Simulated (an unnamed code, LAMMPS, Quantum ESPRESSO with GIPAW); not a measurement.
# P4AlNa3Li3F9O10: which units give the 17O lines?

The model is a fluorophosphate glass of 30 atoms, P4AlNa3Li3F9O10, relaxed by DFT. Its 17O parameters were calculated by GIPAW (PBE, shifts against liquid water), field gradients by PAW.

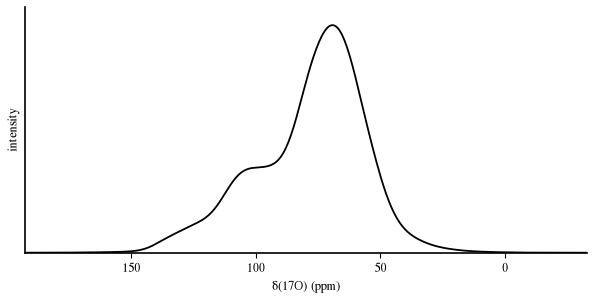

Simulated spectrum: 17O fast MAS, 20 T (115.5 MHz), central transition to second order, lines broadened by 12 ppm; rigid lattice, with dipolar and J couplings and satellite transitions left out. Well-separated maxima, weaker and overlapping ones left out (ppm: height): 69.1: 1.00.

| line | δ_iso (ppm) | span on the shift scale (ppm) | \|C_Q\| (MHz) | η_Q |
| --- | --- | --- | --- | --- |
| 1 | 143.0 | 113.3 | 7.64 | 0.41 |
| 2 | 125.1 | 118.0 | 9.68 | 0.06 |
| 3 | 122.3 | 117.1 | 9.12 | 0.28 |
| 4 | 120.9 | 76.7 | 7.88 | 0.69 |
| 5 | 105.5 | 102.1 | 6.58 | 0.76 |
| 6 | 89.0 | 73.4 | 6.42 | 0.30 |
| 7 | 84.5 | 68.0 | 5.29 | 0.14 |
| 8 | 80.0 | 74.3 | 5.39 | 0.30 |
| 9 | 78.7 | 74.8 | 6.21 | 0.12 |
| 10 | 78.1 | 73.5 | 6.35 | 0.40 |

Which structural unit stands behind each line?

In the model: bridging P-O-P: lines 1, 2, 3, 4; non-bridging P-O: lines 5, 7, 8; bridging Al-O-P: lines 6, 9, 10. Some classes lie closer than the error of the calculation, or overlap, so these parameters alone don't settle every line.

| atom | surroundings | further | mean bond (Å) | bridge angle (°) | δ_iso (ppm) |
| --- | --- | --- | --- | --- | --- |
| O25 | bridging P-O-P | - | 1.696 | 125 | 143.0 |
| O23 | bridging P-O-P | - | 1.624 | 141 | 125.1 |
| O21 | bridging P-O-P | - | 1.615 | 130 | 122.3 |
| O28 | bridging P-O-P | near 1 Na | 1.631 | 122 | 120.9 |
| O22 | non-bridging P-O | near 1 Li, 1 Na | 1.506 | - | 105.5 |
| O26 | bridging Al-O-P | - | 1.714 | 138 | 89.0 |
| O27 | non-bridging P-O | near 2 Na | 1.490 | - | 84.5 |
| O29 | non-bridging P-O | near 2 Na | 1.485 | - | 80.0 |
| O30 | bridging Al-O-P | near 1 Na | 1.732 | 129 | 78.7 |
| O24 | bridging Al-O-P | near 1 Li | 1.725 | 135 | 78.1 |

Non-bridging oxygens have smaller couplings than bridging ones (mean P_Q 6.0 against 7.8 MHz), as their bonds to the modifiers are more ionic. The shares of structural units belong to this one small cell, cooled at 10 K/ps, and are not those of a real glass. In tests on four oxide crystals this set-up gave field gradients 4 to 9 % above those of a second PAW code at oxygen, and 6 % below at Al in corundum. The k mesh (2×2×2, shifted) is coarse and was not converged for this cell. The reference line of 17O has a scatter of 5.0 ppm.

Measured cost of this study's runs, whether or not they are used above (PBE, Na3Li3AlP4O10F9, 30 atoms, k-mesh 2×2×2), on shared hosts:

| program | run | cutoff | hardware | wall time |
| --- | --- | --- | --- | --- |
| unnamed code | SCF and fields at the nuclei | 420 eV | 4 threads of Arm Neoverse V1 | 15 s |

Each time is that of one step. Some steps read the files of earlier runs, which need not all be listed here.

[Hosts, paths, dates, database ids (printed as entryN), source tags and the programs' standing remarks are cut or masked in the printed files.]

[Where a shifted k mesh is named, it is that of the shielding runs; field gradients and relaxations by the unnamed code can have run on the unshifted mesh.]

[This study's Quantum ESPRESSO runs used a patched development version (8.0dev).]
